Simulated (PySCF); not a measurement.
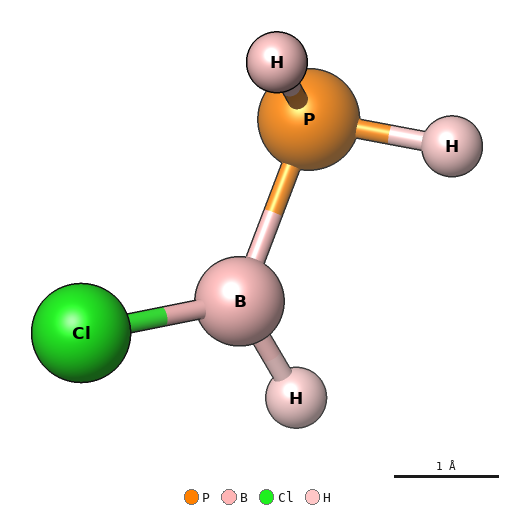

Depth is shown by fading: the farther an atom, the more it takes the colour of the background. The computed structure is the end point of a PBE0-D3(BJ)/def2-SVP optimisation. No frequency run is at hand to confirm it as a minimum. Masses are those of the most abundant isotopes; constants are for the rigid equilibrium geometry.

**What kind of rotor is it, and what are its rotational constants in GHz?**

An asymmetric top (C1): A = 34.2, B = 2.89, C = 2.71 GHz. Ray's parameter κ is −0.99, close to the prolate limit.

Cost: the PBE0-D3(BJ)/def2-SVP geometry optimisation behind this (6 atoms in its input) took 7.1 s of wall time on one thread of Arm Neoverse V1, with a peak memory of 0.3 GiB. The host was shared, so the time is rough.
